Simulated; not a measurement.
# Amorphous 71Al₂O₃–29TiO₂ (mol %) before and after relaxation

Amorphous 71Al₂O₃–29TiO₂ (mol %) at 3.26 g/cm³. 137 atoms were held at 4000 K as a melt, then quenched to 300 K at 300 K/ps, with the pair potential of Pedone and co-workers (2006). After that cell and atoms were relaxed with LDA. The plots compare the cell that the potential left with the relaxed one, as smoothed shares.

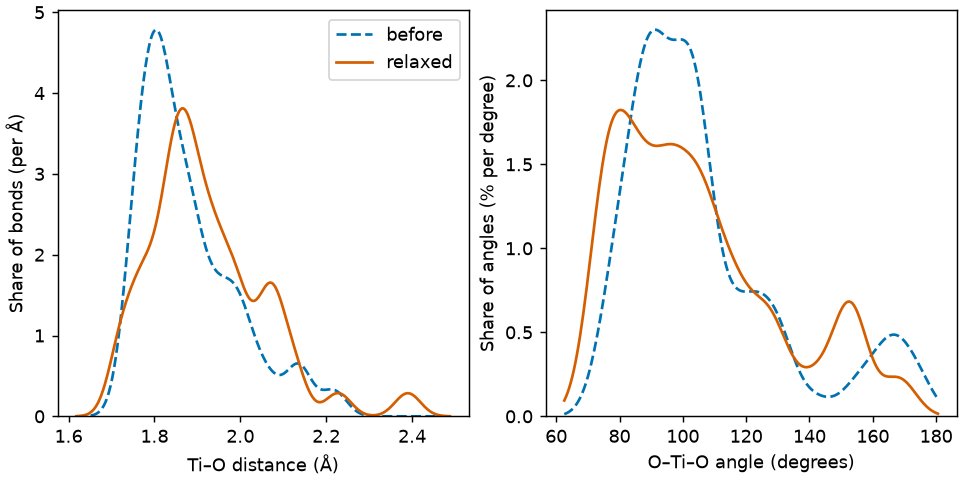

The mean Ti–O bond goes from 1.879 to 1.922 Å, and its spread from 0.114 to 0.135 Å. The O–Ti–O angles average 106.7° before and 104.7° after, with standard deviations of 24.9° and 25.7°. The relaxation frees 82 meV per atom; the start was a snapshot at 300 K, so about 39 meV of it is heat, and part of the first spread is thermal motion. Four of the 9 Ti atoms end with another number of O neighbours.

Values given without a source come from calculations.

Run times and hardware (LDA, Ti9Al44O84, 137 atoms, k-mesh 1×1×1, cutoff 420 eV), all on 4 threads of Arm Neoverse V2, shared host:

| run | wall time |
| --- | --- |
| SCF | 18 s |
| cell relaxation | 8.5 min |
